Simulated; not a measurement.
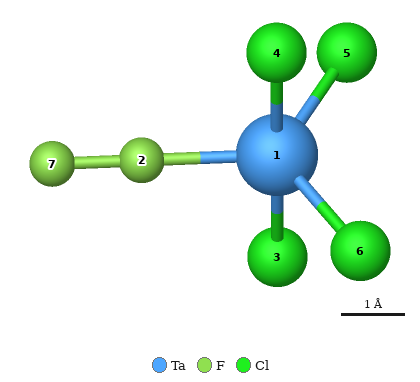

*The input geometry (ball-and-stick view, seen at a tilt; atoms are numbered from 1 in the order of the input). Sticks mark near contacts.*

**Geometry relaxation of TaCl₄F₂**

The run: geometry relaxation of TaCl₄F₂, multiplicity 2. Method and program: UKS PBE/def2-SVP.

The input holds or restrains some coordinates. It belongs to a series of runs on one base structure; here: pulled along the bonds that form and break, towards end B. Figures and captions count atoms from 1; the log counts them from 0 in places.

Input
```yaml
crystal:
  periodic: [false, false, false]
  atoms:
    - { symbol: Ta, position_ang: [0.0, 0.0, 0.0] }
    - { symbol: F, position_ang: [2.18, 0.0, 0.0] }
    - { symbol: Cl, position_ang: [0.0, 0.0, 2.47] }
    - { symbol: Cl, position_ang: [0.0, 0.0, -2.47] }
    - { symbol: Cl, position_ang: [-1.235, 2.139, 0.0] }
    - { symbol: Cl, position_ang: [-1.235, -2.139, 0.0] }
    - { symbol: F, position_ang: [3.62, 0.0, 0.0] }
magnetization:
  spin_polarized: true
  initial_magnetization: 1
basis:
  gaussian: { orbitals: def2-SVP }
hamiltonian:
  xc: pbe
relax:
  f_tol: 0.15
  max_steps: 25
  restrain:
    - { distance: [1, 6], at: 1.14, k: 30.0 }
    - { distance: [0, 1], at: 3.13, k: 30.0 }
output:
  orbitals: {}
```

Command:
```bash
dft run input.yaml --threads 4 --pin off --max-ram 5120MiB --backend cpu --events-out ev --progress --plain --runs-dir out
```

Output
```
The last accepted step is kept in [file] (removed where the run ends without a failure and the disk answers)
Engine: dft, aarch64-unknown-linux-gnu
Functional definition: PBE
  parameter kappa = 0.804
  parameter beta = 0.06672455060314922
  exchange = pbe_x(kappa = kappa, mu = beta*pi^2/3)
  correlation = pbe_c(beta = beta)
1380 factors; their error is unknown
mean field evaluation 1: about -57027.5939 eV, gradient 3.3e1 eV
mean field evaluation 2: about -56594.1156 eV, gradient 2.3e2 eV
mean field evaluation 4: about -57029.4290 eV, gradient 2.9e1 eV
mean field evaluation 8: about -57033.3904 eV, gradient 7.4e-1 eV
mean field evaluation 16: about -57033.3002 eV, gradient 5.0e-4 eV
mean field evaluation 32: about -57031.2512 eV, gradient 1.3e-3 eV
mean field evaluation 64: about -57031.0741 eV, gradient 4.6e-1 eV
mean field -57033.30024759 eV, -2095.9351255396 hartree, gradient 2.4e-5 eV, S^2 0.754137; 9 other end points of the search recorded, 0 dependent functions left out
the calculation of the forces begins
reference -57033.30030840 eV, -2095.9351277741 hartree; 50, 49 occupied and 82, 83 virtual orbitals, 1380 factors
relax step   1: F+E_penalty+E_count = -57033.30024759 eV  Δ(F+E_penalty+E_count) = +0.000e0 eV  max|allowed force component| = 1.030e1 eV/Å  E_restraint = 14.88750000 eV  max|allowed force component, restraints' pulls added| = 2.937e1 eV/Å  Δτ_max = 0.0000 Å  (320 SCF iters, accepted)
  distance F 1 - F 6 = 1.4400 Å
  distance Ta 0 - F 1 = 2.1800 Å
these checks for a lower state are left out or cut short: starts, cluster_reference, orbital_swaps, neighbouring_geometries, increment
1380 factors; their error is unknown
mean field evaluation 96: about -57033.0162 eV, gradient 9.9e-1 eV
mean field -57032.92765535 eV, -2095.9214330275 hartree, gradient 2.4e-5 eV, S^2 0.755611; 0 other end points of the search recorded, 0 dependent functions left out
the calculation of the forces begins
reference -57032.92771642 eV, -2095.9214352717 hartree; 50, 49 occupied and 82, 83 virtual orbitals, 1380 factors
relax step   2: F+E_penalty+E_count = -57032.92765535 eV  Δ(F+E_penalty+E_count) = +3.726e-1 eV  max|allowed force component| = 7.633e0 eV/Å  E_restraint = 6.96280049 eV  max|allowed force component, restraints' pulls added| = 1.943e1 eV/Å  Δτ_max = 0.1938 Å  (49 SCF iters, accepted)
  distance F 1 - F 6 = 1.3786 Å
  distance Ta 0 - F 1 = 2.4918 Å
these checks for a lower state are left out or cut short: starts, cluster_reference, orbital_swaps, neighbouring_geometries, increment
1380 factors; their error is unknown
mean field -57032.21464807 eV, -2095.8952304929 hartree, gradient 1.5e-5 eV, S^2 0.754675; 0 other end points of the search recorded, 0 dependent functions left out
the calculation of the forces begins
reference -57032.21470874 eV, -2095.8952327226 hartree; 50, 49 occupied and 82, 83 virtual orbitals, 1380 factors
relax step   3: F+E_penalty+E_count = -57032.21464807 eV  Δ(F+E_penalty+E_count) = +7.130e-1 eV  max|allowed force component| = 8.838e0 eV/Å  E_restraint = 1.49694515 eV  max|allowed force component, restraints' pulls added| = 8.309e0 eV/Å  Δτ_max = 0.1952 Å  (48 SCF iters, accepted)
  distance F 1 - F 6 = 1.2705 Å
  distance Ta 0 - F 1 = 2.8423 Å
these checks for a lower state are left out or cut short: starts, cluster_reference, orbital_swaps, neighbouring_geometries, increment
1380 factors; their error is unknown
mean field -57032.99629295 eV, -2095.9239554126 hartree, gradient 2.1e-5 eV, S^2 0.753618; 0 other end points of the search recorded, 0 dependent functions left out
the calculation of the forces begins
reference -57032.99635276 eV, -2095.9239576104 hartree; 50, 49 occupied and 82, 83 virtual orbitals, 1380 factors
relax step   4: F+E_penalty+E_count = -57032.99629295 eV  Δ(F+E_penalty+E_count) = -7.816e-1 eV  max|allowed force component| = 4.713e0 eV/Å  E_restraint = 0.57120964 eV  max|allowed force component, restraints' pulls added| = 1.269e0 eV/Å  Δτ_max = 0.1946 Å  (46 SCF iters, accepted)
  distance F 1 - F 6 = 1.3351 Å
  distance Ta 0 - F 1 = 3.1347 Å
these checks for a lower state are left out or cut short: starts, cluster_reference, orbital_swaps, neighbouring_geometries, increment
1380 factors; their error is unknown
mean field evaluation 128: about -57033.0203 eV, gradient 2.1e-4 eV
mean field -57033.02027864 eV, -2095.9248368705 hartree, gradient 2.6e-5 eV, S^2 0.753095; 0 other end points of the search recorded, 0 dependent functions left out
the calculation of the forces begins
reference -57033.02033796 eV, -2095.9248390503 hartree; 50, 49 occupied and 82, 83 virtual orbitals, 1380 factors
relax step   5: F+E_penalty+E_count = -57033.02027864 eV  Δ(F+E_penalty+E_count) = -2.399e-2 eV  max|allowed force component| = 5.460e0 eV/Å  E_restraint = 0.47422930 eV  max|allowed force component, restraints' pulls added| = 2.134e-1 eV/Å  Δτ_max = 0.1949 Å  (41 SCF iters, accepted)
  distance F 1 - F 6 = 1.3178 Å
  distance Ta 0 - F 1 = 3.1319 Å
these checks for a lower state are left out or cut short: starts, cluster_reference, orbital_swaps, neighbouring_geometries, increment
1380 factors; their error is unknown
mean field -57033.04719481 eV, -2095.9258260213 hartree, gradient 1.8e-5 eV, S^2 0.752868; 0 other end points of the search recorded, 0 dependent functions left out
the calculation of the forces begins
reference -57033.04725390 eV, -2095.9258281928 hartree; 50, 49 occupied and 82, 83 virtual orbitals, 1380 factors
relax step   6: F+E_penalty+E_count = -57033.04719481 eV  Δ(F+E_penalty+E_count) = -2.692e-2 eV  max|allowed force component| = 5.481e0 eV/Å  E_restraint = 0.48533842 eV  max|allowed force component, restraints' pulls added| = 8.496e-2 eV/Å  Δτ_max = 0.1015 Å  (40 SCF iters, accepted)
  distance F 1 - F 6 = 1.3199 Å
  distance Ta 0 - F 1 = 3.1285 Å
1380 factors; their error is unknown
mean field evaluation 160: about -57033.0472 eV, gradient 6.9e-5 eV
mean field evaluation 192: about -57032.3819 eV, gradient 2.6e0 eV
```

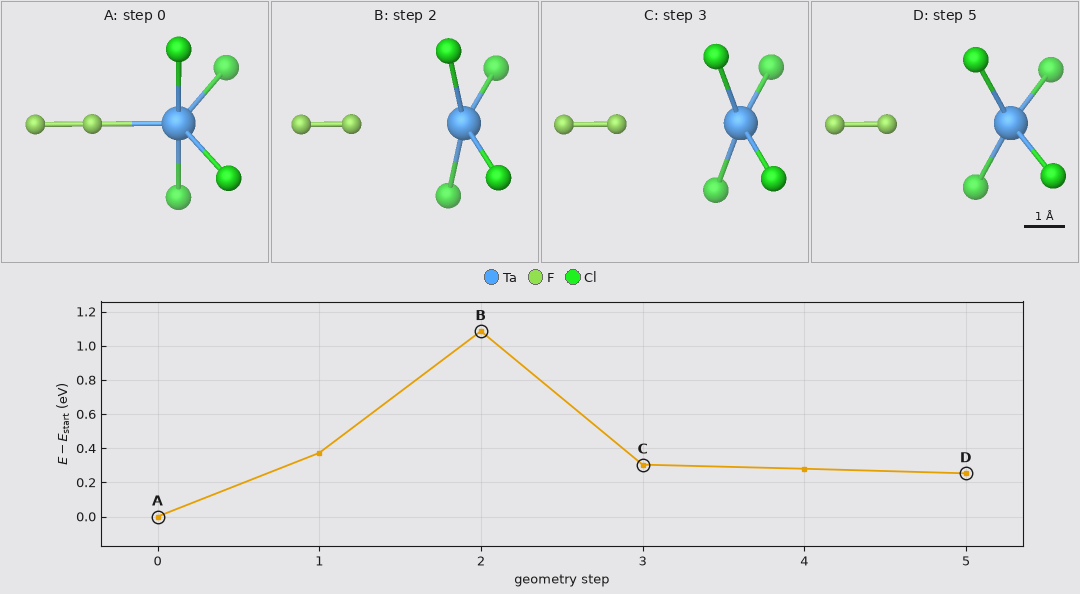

*Frames of the restrained relaxation (ball-and-stick view, seen at a tilt) above the curves, on which the letters mark them (the first geometry is step 0 here and step 1 in the log).*

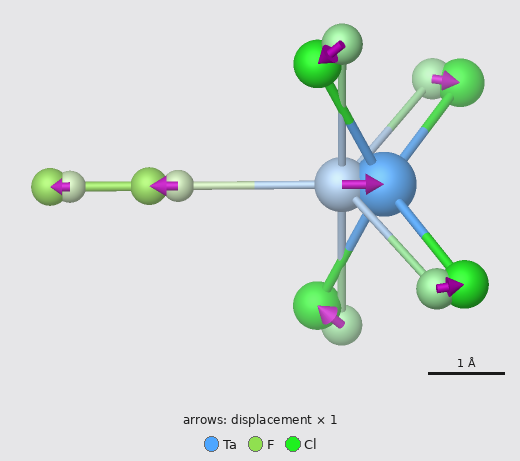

*Start (faint) and end (solid) with the displacements as pink arrows, at true length (ball-and-stick view, seen at a tilt). The two geometries are laid on each other by the best rigid fit.*

The energy rises by 0.253 eV in 5 geometry steps. Largest force component: 10 eV/Å at the start, 5.5 eV/Å at the end. The largest move after the best rigid fit is that of Ta1, 0.56 Å. By element the largest moves are Ta 0.56 Å, Cl 0.47 Å, F 0.39 Å. Among the contacts that change: Ta1–F2 2.180 → 3.129 Å, Ta1–Cl3 2.470 → 2.303 Å, F2–F7 1.440 → 1.320 Å. Bonds break: Ta1–F2 (2.18 → 3.13 Å). Among the angles that change: Cl3–Ta1–Cl4 180.0° → 134.7°, Cl3–Ta1–Cl5 90.0° → 100.0°, Cl5–Ta1–Cl6 120.0° → 126.2°. (Atoms are counted from 1 in the order of the input.)

```
mean field -57033.04719481 eV, -2095.9258260213 hartree, gradient 1.8e-5 eV, S^2 0.752868; 5 other end points of the search recorded, 0 dependent functions left out
the calculation of the forces begins
reference -57033.04725390 eV, -2095.9258281928 hartree; 50, 49 occupied and 82, 83 virtual orbitals, 1380 factors
Total energy: -57033.04725390 eV, -2095.9258281928 hartree
Atom 0 at    -0.562597    -0.000000     0.000000 Å, force    -0.008667    -0.000000     0.000000 eV/Å
Atom 1 at     2.565947     0.000001    -0.000001 Å, force    -5.473338    -0.000000    -0.000000 eV/Å
Atom 2 at     0.324764    -0.000000     2.125549 Å, force    -0.021974     0.000000     0.025311 eV/Å
Atom 3 at     0.324764    -0.000000    -2.125549 Å, force    -0.021974    -0.000000    -0.025311 eV/Å
Atom 4 at    -1.604348     2.053213     0.000000 Å, force     0.022425    -0.045388     0.000000 eV/Å
Atom 5 at    -1.604348    -2.053213     0.000000 Å, force     0.022425     0.045388    -0.000000 eV/Å
Atom 6 at     3.885818    -0.000001     0.000001 Å, force     5.481105     0.000000     0.000000 eV/Å
Dipole moment:    -0.074594     0.000000     0.000000 e Å
```

Trajectory as extended XYZ (Å, eV, eV/Å), 6 frames, from step=1 to step=6
```
7
Properties=species:S:1:pos:R:3:forces:R:3 step=1 energy=-57033.30025
Ta    0.0000    0.0000    0.0000   -0.8730   0.0000   0.0000
F     2.1800    0.0000    0.0000  -10.2966   0.0000   0.0000
Cl    0.0000    0.0000    2.4700    0.2175   0.0000  -1.9539
Cl    0.0000    0.0000   -2.4700    0.2175   0.0000   1.9539
Cl   -1.2350    2.1390    0.0000    1.1746  -2.0025   0.0000
Cl   -1.2350   -2.1390    0.0000    1.1746   2.0025   0.0000
F     3.6200    0.0000    0.0000    8.3854   0.0000   0.0000
7
Properties=species:S:1:pos:R:3:forces:R:3 step=2 energy=-57032.92765
Ta   -0.1938    0.0000    0.0000   -0.2883   0.0000   0.0000
F     2.2980    0.0000    0.0000   -7.6326   0.0000   0.0000
Cl    0.0011    0.0000    2.4479    0.1441   0.0000  -1.7860
Cl    0.0011    0.0000   -2.4479    0.1441   0.0000   1.7860
Cl   -1.2266    2.1221    0.0000    0.4425  -1.0730   0.0000
Cl   -1.2266   -2.1221    0.0000    0.4425   1.0730   0.0000
F     3.6766    0.0000    0.0000    6.7477   0.0000   0.0000
7
Properties=species:S:1:pos:R:3:forces:R:3 step=3 energy=-57032.21465
Ta   -0.3890    0.0000    0.0000    0.3223   0.0000   0.0000
F     2.4533    0.0000    0.0000   -8.8144   0.0000   0.0000
Cl    0.0028    0.0000    2.4150    0.0450   0.0000  -1.6167
Cl    0.0028    0.0000   -2.4150    0.0450   0.0000   1.6167
Cl   -1.2318    2.1180    0.0000   -0.2179   0.2080   0.0000
Cl   -1.2318   -2.1180    0.0000   -0.2179  -0.2080   0.0000
F     3.7238    0.0000    0.0000    8.8379   0.0000   0.0000
7
Properties=species:S:1:pos:R:3:forces:R:3 step=4 energy=-57032.99629
Ta   -0.5616    0.0000    0.0000    0.1349   0.0000   0.0000
F     2.5731    0.0000    0.0000   -4.7134   0.0000   0.0000
Cl    0.0656    0.0000    2.2308    0.2056   0.0000  -0.1762
Cl    0.0656    0.0000   -2.2308    0.2056   0.0000   0.1762
Cl   -1.3605    2.1582    0.0000   -0.2084  -0.0344   0.0000
Cl   -1.3605   -2.1582    0.0000   -0.2084   0.0344   0.0000
F     3.9082    0.0000    0.0000    4.5840   0.0000   0.0000
7
Properties=species:S:1:pos:R:3:forces:R:3 step=5 energy=-57033.02028
Ta   -0.5719    0.0000    0.0000    0.0839   0.0000   0.0000
F     2.5601    0.0000    0.0000   -5.4595   0.0000   0.0000
Cl    0.2497    0.0000    2.1666   -0.0168   0.0000  -0.2134
Cl    0.2497    0.0000   -2.1666   -0.0168   0.0000   0.2134
Cl   -1.5177    2.1061    0.0000   -0.0155  -0.1678   0.0000
Cl   -1.5177   -2.1061    0.0000   -0.0155   0.1678   0.0000
F     3.8779    0.0000    0.0000    5.4402   0.0000   0.0000
7
Properties=species:S:1:pos:R:3:forces:R:3 step=6 energy=-57033.04719
Ta   -0.5626    0.0000    0.0000   -0.0087   0.0000   0.0000
F     2.5659    0.0000    0.0000   -5.4733   0.0000   0.0000
Cl    0.3248    0.0000    2.1255   -0.0220   0.0000   0.0253
Cl    0.3248    0.0000   -2.1255   -0.0220   0.0000  -0.0253
Cl   -1.6043    2.0532    0.0000    0.0224  -0.0454   0.0000
Cl   -1.6043   -2.0532    0.0000    0.0224   0.0454   0.0000
F     3.8858    0.0000    0.0000    5.4811   0.0000   0.0000
```

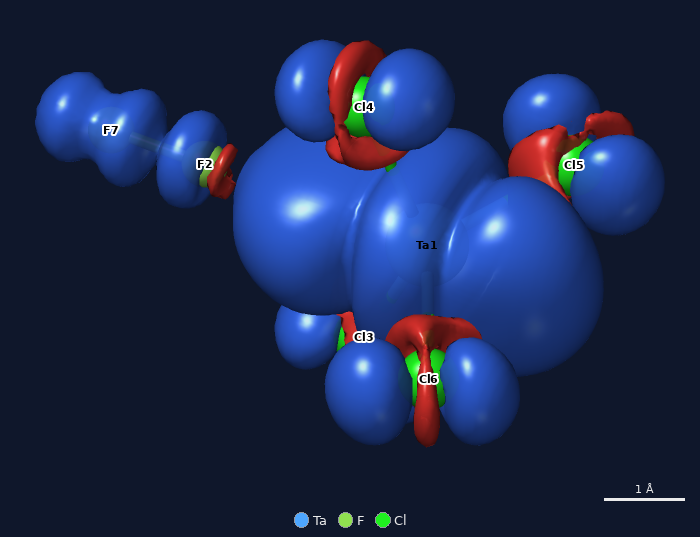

*Isosurfaces of the spin density at +0.004 (blue) and −0.004 e/Å³ (red), seen at an oblique angle.*

The unpaired spin (1 electron) lies mostly on Ta1 (about 0.8), in electrons by Hirshfeld's partition.

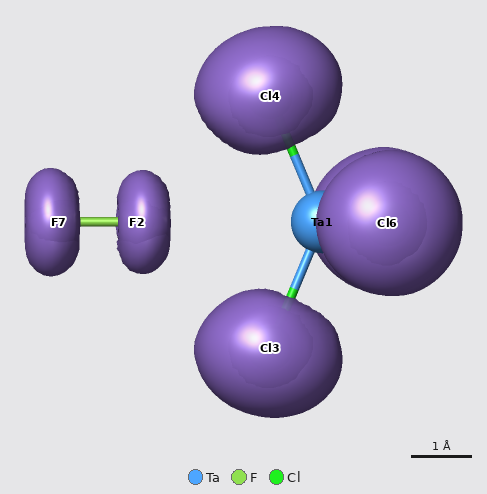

*Isosurface of the electron localisation function at 0.75 (purple), seen face on. Core shells and regions of very low density are left out.*

Profiles from the grid: Ta1···F2 (3.13 Å): the ELF is only about 0.05 between them.

Summary

```tsv
quantity	value
outcome	converged under the restraints of the input
total energy	−57033.0473 eV
mean-field energy	−57033.0473 eV
⟨S²⟩	0.753
largest force (length of the vector) at the end, held atoms and coordinates included	5.481 eV/Å
hardware	4 threads of Arm Neoverse V1, 24 GiB of memory available, shared host
wall time	55 s (CPU time 3.6 min)
peak memory	0.39 GiB
```
